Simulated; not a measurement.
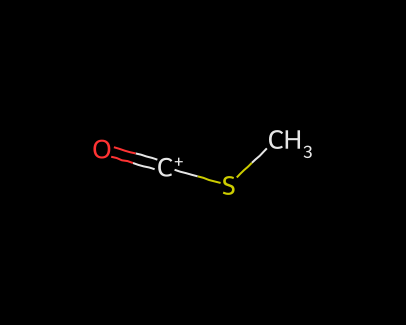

The drawing above gives the connectivity. Charge +1, singlet. The geometry was computed by an optimisation with PBE0-D4/def2-TZVP. No frequency run is at hand to confirm it as a minimum.

Describe the 3D structure.

The species is C2H3OS(+). Its SMILES string is `CS[C+]=O`. It has no ring. The point group is Cs. Coordination: 1 C tetrahedral; 1 S bent; 1 C linear.

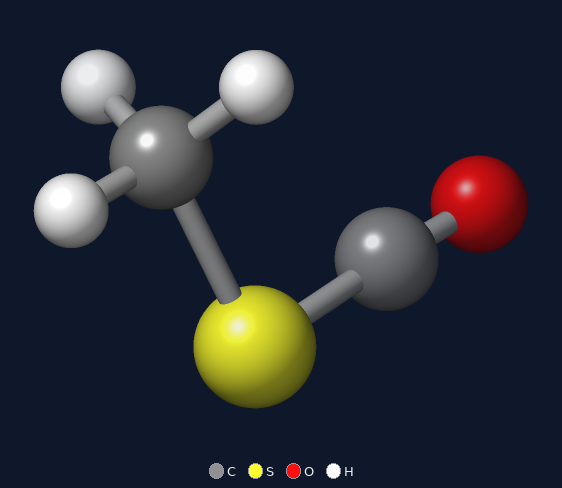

The PBE0-D4/def2-TZVP relaxation behind this (7 atoms in its input) took 14 s of wall time on 2 threads of Arm Neoverse V2. The host was shared, and the program was a development build.
